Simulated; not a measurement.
# States layer by layer in S/Hf(0001)

The density of states of S/Hf(0001), projected onto the atoms of each layer (PBEsol, 6 × 6 k-points in the plane). Symbols along the top name the layers, the dashed line is the Fermi level. The brightest or darkest 1 % of values share one colour.

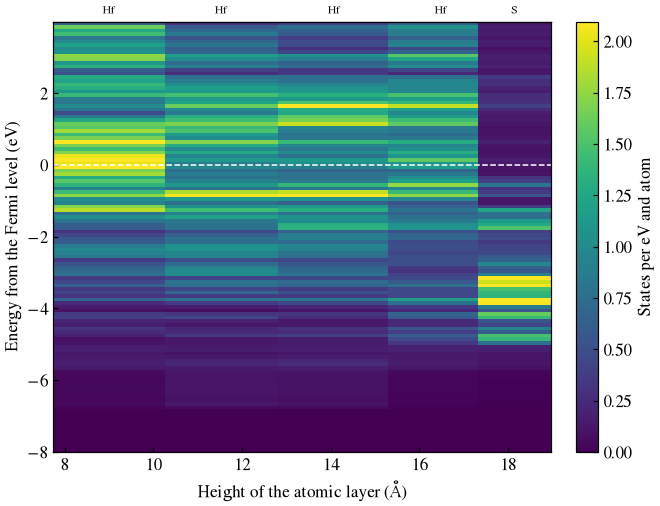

The filled S states in this window gather around −3.5 eV: 49 % of them lie within 0.75 eV of it. Within 1 eV of the Fermi level the Hf layer at 9.0 Å has the most states, 1.69 per eV and atom, and the S layer at 18.1 Å the fewest, 0.22. There is one S atom to 17.7 Å² of surface. S sits on the upper face alone, in fcc hollows; whether it would rather sit elsewhere isn't told here. The lower face is bare. Spin–orbit coupling is left out.

Unless a measurement is named, the values are calculated.

Run time: 15 min on 4 threads of Arm Neoverse V2, shared host (relaxation of atoms and DOS, PBEsol, Hf8S, 18 atoms, k-mesh 6×6×1, cutoff 420 eV).
